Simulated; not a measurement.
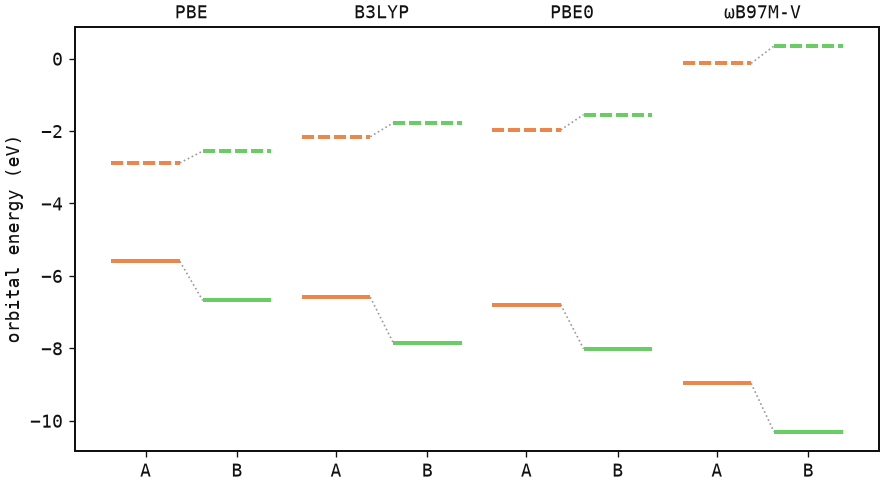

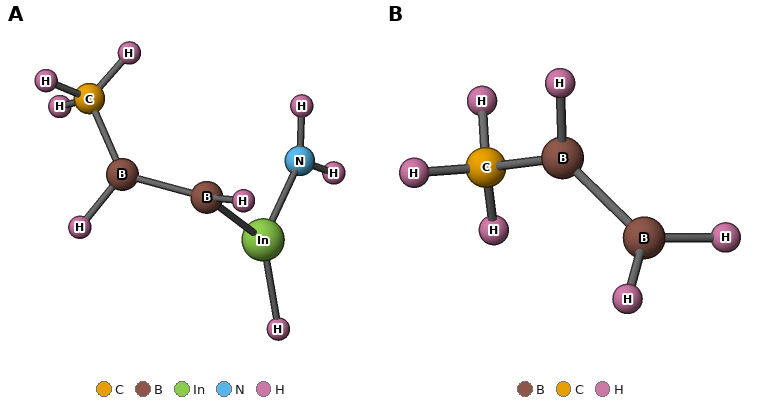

One change: A, CH₈B₂InN (SMILES CB[BH][InH][NH2]), becomes B, CH₆B₂ (SMILES BBC). InNH₃ (bound through In) on B is replaced by H. HOMO (solid) and LUMO (dashed) computed in def2-TZVPP at PBE0-D4/def2-TZVP geometries, both minima by their frequencies, gas phase. Empty levels above zero depend strongly on the basis.

What does the change do to HOMO and LUMO?

PBE: the HOMO falls by 1.08 eV, the LUMO rises by 0.32 eV, and the separation goes from 2.72 to 4.12 eV. B3LYP: the HOMO falls by 1.25 eV, the LUMO rises by 0.38 eV, and the separation goes from 4.43 to 6.07 eV. PBE0: the HOMO falls by 1.22 eV, the LUMO rises by 0.42 eV, and the separation goes from 4.82 to 6.47 eV. ωB97M-V: the HOMO falls by 1.34 eV, the LUMO rises by 0.48 eV, and the separation goes from 8.84 to 10.65 eV.

Do the functionals agree on the effect?

They agree on the direction for both levels; the HOMO shift lies between −1.34 and −1.08 eV and the LUMO shift between 0.32 and 0.48 eV, while the separations themselves differ by up to 6.5 eV between functionals.

Known limits of this run: core potentials past krypton; spin-orbit coupling is left out, and with In it can shift these values; one conformer of each flexible molecule.
